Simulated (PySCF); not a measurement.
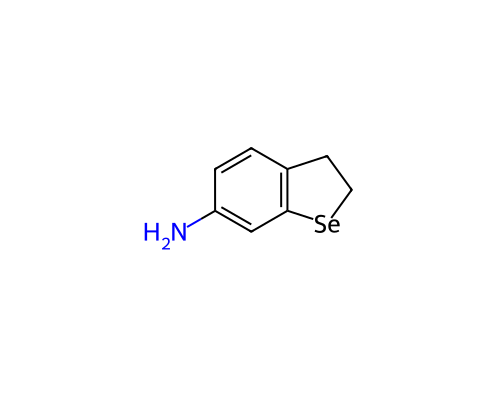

2D structure.

Question: Write the SMILES.

Answer: Nc1ccc2c(c1)[Se]CC2

Question: Give the formula, hydrogens included.

Answer: C8H9NSe.

Question: An optimisation with GFN2-xTB gave a structure of which point group?

Answer: C1.

The parts below concern this one geometry. Atoms keep their numbers from picture to picture. Computed geometry: GFN2-xTB optimisation. No frequency run is at hand to confirm it as a minimum.

**Geometry**

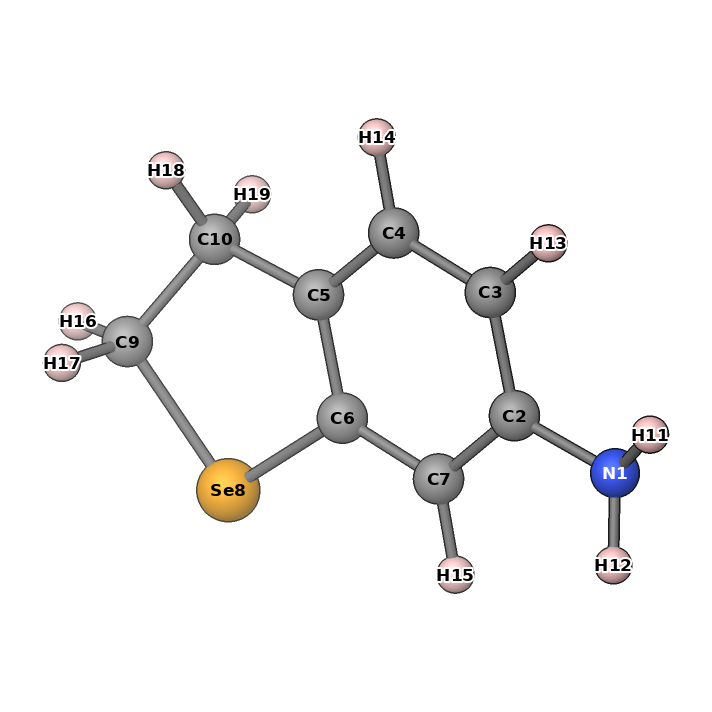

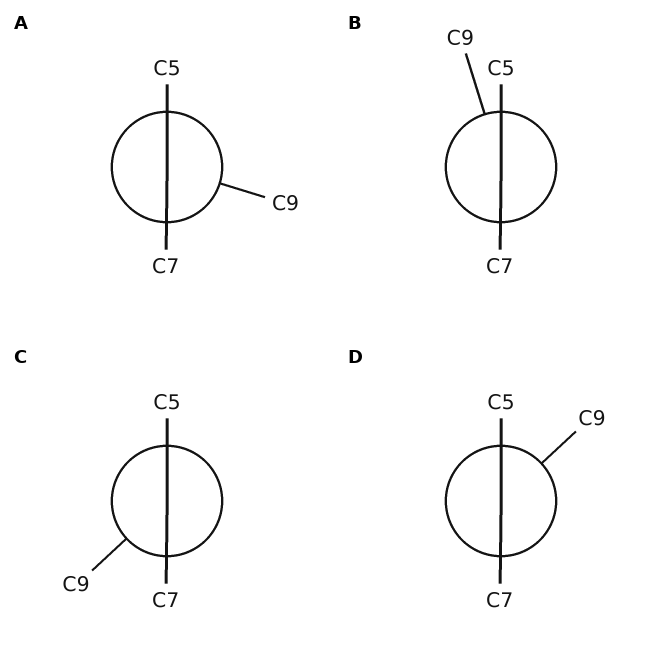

Distant atoms are faded towards the background colour. Bonds that would overlap in a projection are set slightly apart. No frequency run is at hand to confirm it as a minimum.

Question: Which Newman projection shows the view along C6–Se8, with C6 in front?

Answer: B. The torsion angle C5–C6–Se8–C9 is −13°, synperiplanar (eclipsed).

**Dipole moment**

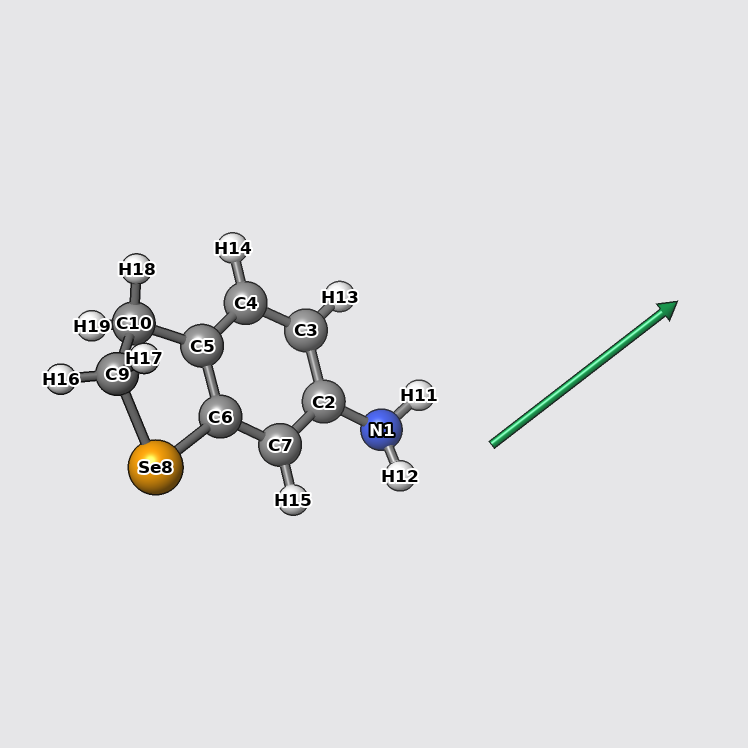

The arrow beside the molecule shows the direction of the dipole moment, from the negative to the positive end (its length means nothing). No frequency run is at hand to confirm it as a minimum. Level of theory: PBE0/pcSseg-1, gas phase (PySCF 2.14.0).

Question: How large is the dipole moment?

Answer: 1.93 D; it points from the side of H16 to the side of H11, H13 (the outermost atoms at the two ends).

**NMR shielding**

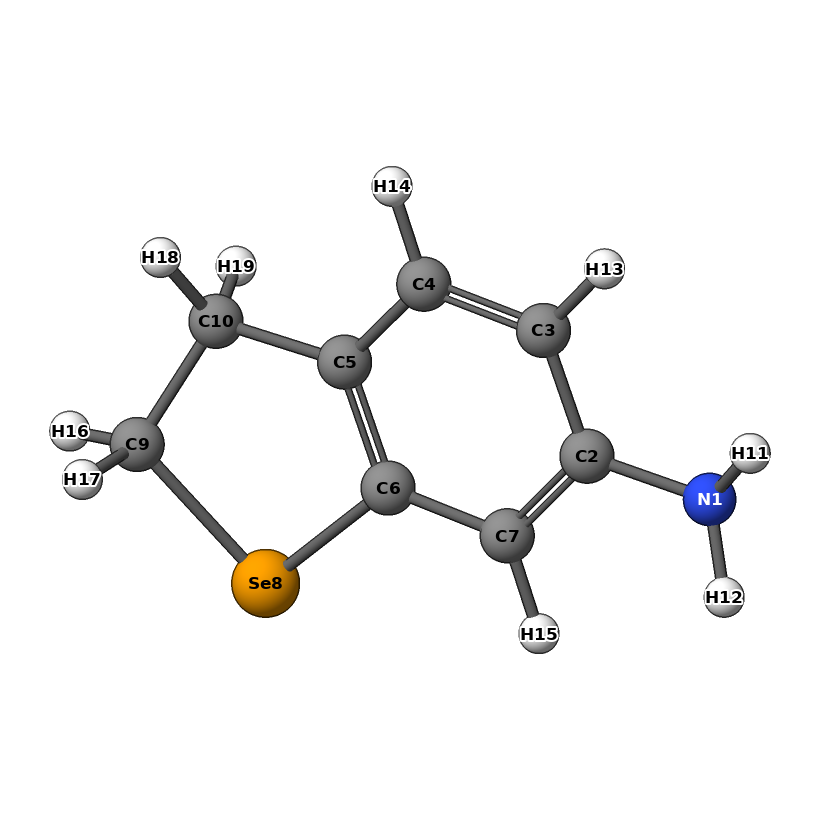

The questions are on isotropic NMR shieldings of the H atoms. No frequency run is at hand to confirm it as a minimum. Method: GIAO PBE0/pcSseg-1 NMR shielding, non-relativistic, gas phase (PySCF 2.14.0).

Give the isotropic NMR shieldings of the H atoms atom by atom.

| atom | σ (ppm) |
| --- | --- |
| H11 | 28.40 |
| H12 | 28.40 |
| H13 | 25.36 |
| H14 | 24.51 |
| H15 | 25.04 |
| H16 | 28.73 |
| H17 | 28.07 |
| H18 | 28.62 |
| H19 | 28.28 |

**Ring current**

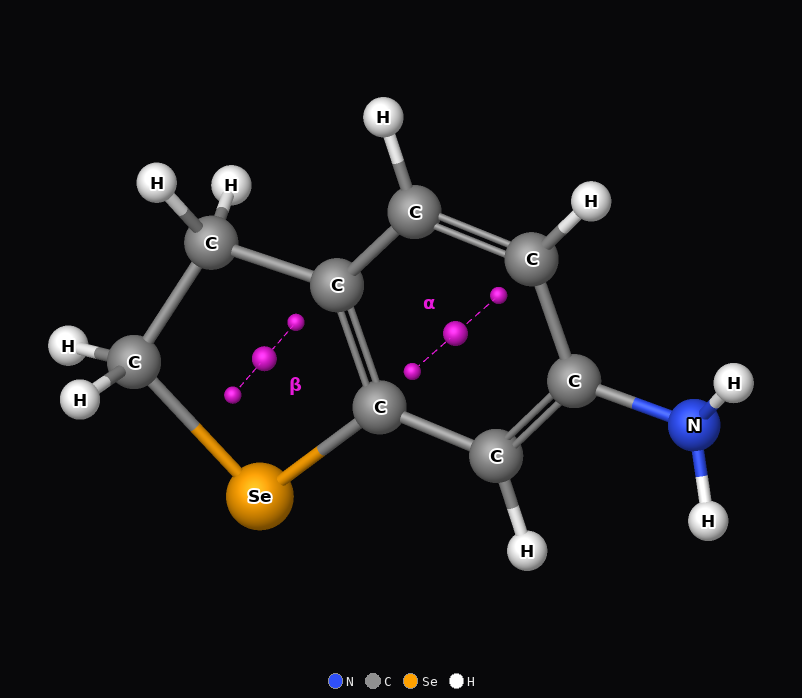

The small points mark where nucleus-independent chemical shifts (NICS) were computed: at the centre of each lettered ring and 1 Å above and below it. No frequency run is at hand to confirm it as a minimum. Method: GIAO PBE0/pcSseg-1 NMR shielding, non-relativistic, gas phase (PySCF 2.14.0).

Give NICS(0), NICS(1) and the out-of-plane component NICS(1)zz for each ring (means of the two sides).

```
ring  members  NICS(0)  NICS(1)  NICS(1)zz
   α       C6     −7.5     −9.2      −21.2
   β     C4Se     −4.3     −2.9        1.2
```

Values in ppm.

Question: What do the values say about the ring currents?

Answer: Ring α: diatropic, as in an aromatic ring. Ring β: weak, as in a non-aromatic ring. NICS is one index among several.

The geometry is semi-empirical. Around Se such bond lengths and angles can be off by a tenth of an ångström or more and by several degrees, and values that hang on the shape move with them.

Time and hardware: the PBE0/pcSseg-1 NMR shielding run behind this (19 atoms in its input) took 60 s on one thread (processor not recorded).
